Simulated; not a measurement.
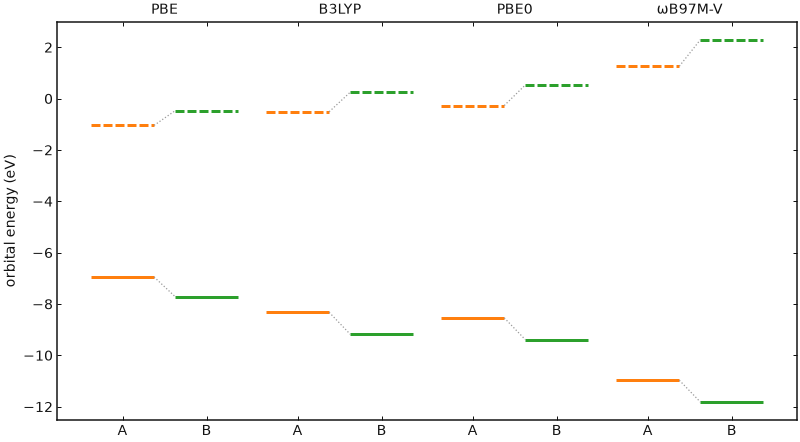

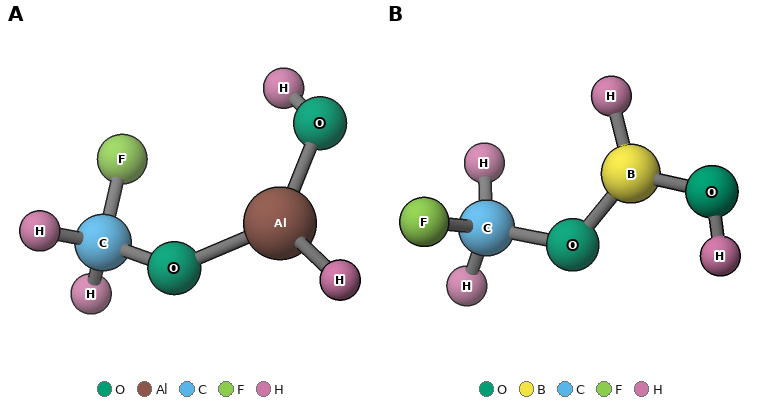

One change: A, CH₄AlFO₂ (SMILES [OH][AlH][O]CF), becomes B, CH₄BFO₂ (SMILES OBOCF). AlH₂O (bound through Al) on O is replaced by BH₂O (bound through B). HOMO (solid) and LUMO (dashed) computed in def2-TZVPP at PBE0-D4/def2-TZVP geometries, both minima by their frequencies, gas phase. Empty levels above zero depend strongly on the basis.

What does the change do to HOMO and LUMO?

Answer. PBE: the HOMO falls by 0.77 eV, the LUMO rises by 0.57 eV, and the separation goes from 5.90 to 7.24 eV. B3LYP: the HOMO falls by 0.85 eV, the LUMO rises by 0.76 eV, and the separation goes from 7.81 to 9.42 eV. PBE0: the HOMO falls by 0.85 eV, the LUMO rises by 0.80 eV, and the separation goes from 8.27 to 9.92 eV. ωB97M-V: the HOMO falls by 0.85 eV, the LUMO rises by 1.03 eV, and the separation goes from 12.23 to 14.11 eV.

Do the functionals agree on the effect?

Answer. They agree on the direction for both levels; the HOMO shift lies between −0.85 and −0.77 eV and the LUMO shift between 0.57 and 1.03 eV, while the separations themselves differ by up to 6.9 eV between functionals.

Note: one conformer of each flexible molecule.
